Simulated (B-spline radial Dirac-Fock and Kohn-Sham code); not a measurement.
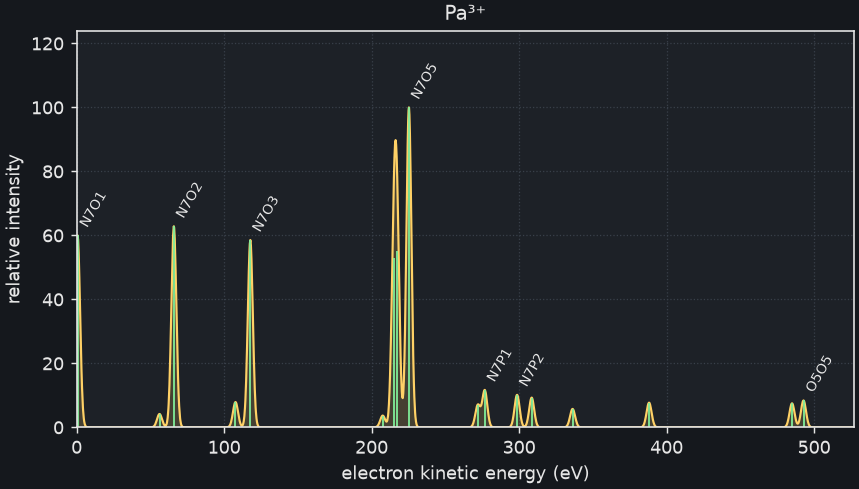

Auger and Coster–Kronig groups that fill an N5 (4d5/2) hole, broadened by 4.0 eV full width. Kinetic energies count from the vacuum level; very weak lines are left out. Species: Pa³⁺, configuration [Rn] 5f2, inside a Watson sphere of charge −3 and radius 3 Å that stands in for a crystal. The calculation used independent-particle Coulomb rates on relativistic LDA orbitals, configuration-average energies from Dirac–Fock (a radial B-spline solver). Widths ruled by Coster–Kronig decay come out up to twice the measured ones in this model.

Question: Which group is strongest?

Answer: N5-N7O5 at 225.3 eV, 20 % of the non-radiative width.

Question: How wide is the N5 level from this decay?

Answer: The non-radiative width is 6.59 eV.
